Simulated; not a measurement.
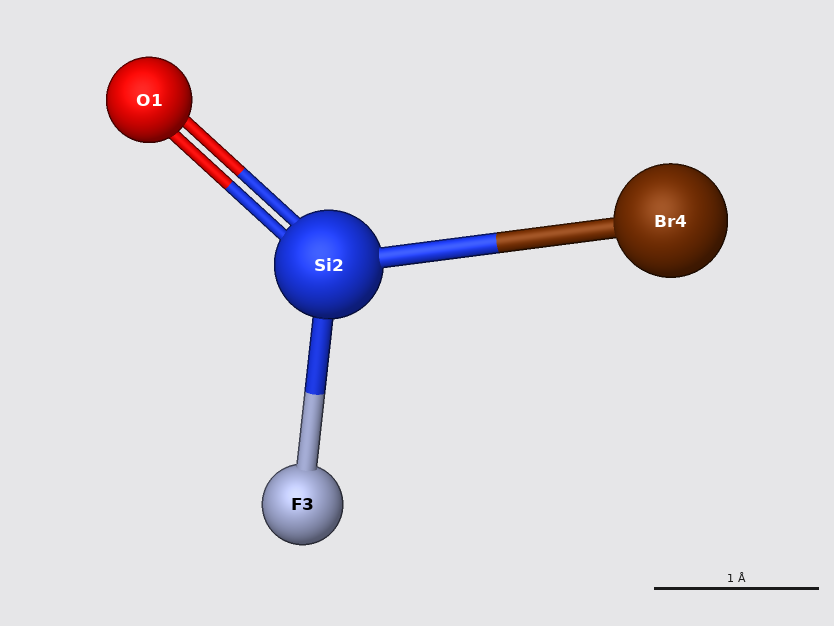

The view is orthographic, and the bar gives the scale. The geometry was computed by an optimisation with PBE0-D4/def2-TZVP. No frequency run is at hand to confirm it as a minimum.

Reconstruct the coordinates (Å) as seen: x to the right, y up, z towards the viewer, origin at the mean of the atomic positions.

```xyz
4
SiBrOF
O   -1.31   1.06   0.15
Si  -0.21   0.05  -0.02
F   -0.37  -1.42  -0.54
Br   1.89   0.32   0.42
```

Time and hardware: the PBE0-D4/def2-TZVP relaxation behind this (4 atoms in its input) needed 21 s on 2 threads of Arm Neoverse V2. The host was shared with other jobs. The program was a development build.
